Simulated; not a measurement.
## Single-point calculation, with input and output: HO

System: HO, multiplicity 2.
Method: PBE/def2-TZVPP, UKS.

The geometry was optimised with B3LYP/def2-SVP.

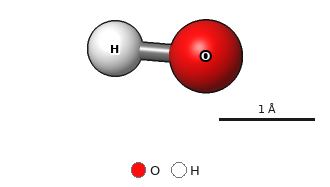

Fig. 1: The structure as given in the input (ball-and-stick view, seen at a tilt). Bond lengths as drawn: H–O 0.98 Å.

**Results in brief**

- outcome: converged
- total energy: −75.683390 hartree
- basis functions: 45
- ⟨S²⟩: 0.752
- SCF solution under orbital rotations: stable
- hardware: 1 thread of Arm Neoverse V1, 112 GiB of memory available, shared host
- peak memory: 0.084 GiB

**Input file**
```yaml
crystal:
  periodic: [false, false, false]
  atoms:
    - {symbol: O, position_ang: [0.110708, 0.540760, -0.448076]}
    - {symbol: H, position_ang: [1.015092, 0.916940, -0.500824]}
basis:
  gaussian: {orbitals: def2-TZVPP}
magnetization: {spin_polarized: true, initial_magnetization: 1}
hamiltonian: {xc: pbe}
```

Launched with:
```bash
dft run run.yaml --threads 1 --pin off --max-ram 3480MiB --events-out events.jsonl --progress --plain --runs-dir runs
```

**The program's output**
```
Functional definition: PBE
  name "PBE"
  parameter kappa = 0.804
  parameter beta = 0.06672455060314922
  exchange = pbe_x(kappa = kappa, mu = beta*pi^2/3)
  correlation = pbe_c(beta = beta)
210 factors; their error is unknown
mean field evaluation 1: about -2057.7371 eV, gradient 2.3e1 eV
mean field evaluation 2: about -2054.7223 eV, gradient 3.7e1 eV
mean field evaluation 4: about -2059.4523 eV, gradient 3.2e-1 eV
mean field evaluation 8: about -2059.4499 eV, gradient 2.2e-3 eV
mean field evaluation 16: about -2059.4552 eV, gradient 6.0e-4 eV
mean field -2059.44993149 eV, -75.6833890368 hartree, gradient 4.6e-5 eV, S^2 0.752049; 2 other end points of the search recorded, 0 dependent functions left out
reference -2059.44994830 eV, -75.6833896546 hartree; 5, 4 occupied and 40, 41 virtual orbitals, 210 factors
Total energy: -2059.44994830 eV, -75.6833896546 hartree
```

Run time: the run behind this (2 atoms in its input) needed 0.46 s on one thread of Arm Neoverse V1. The machine was shared with other jobs. The program was a development build.
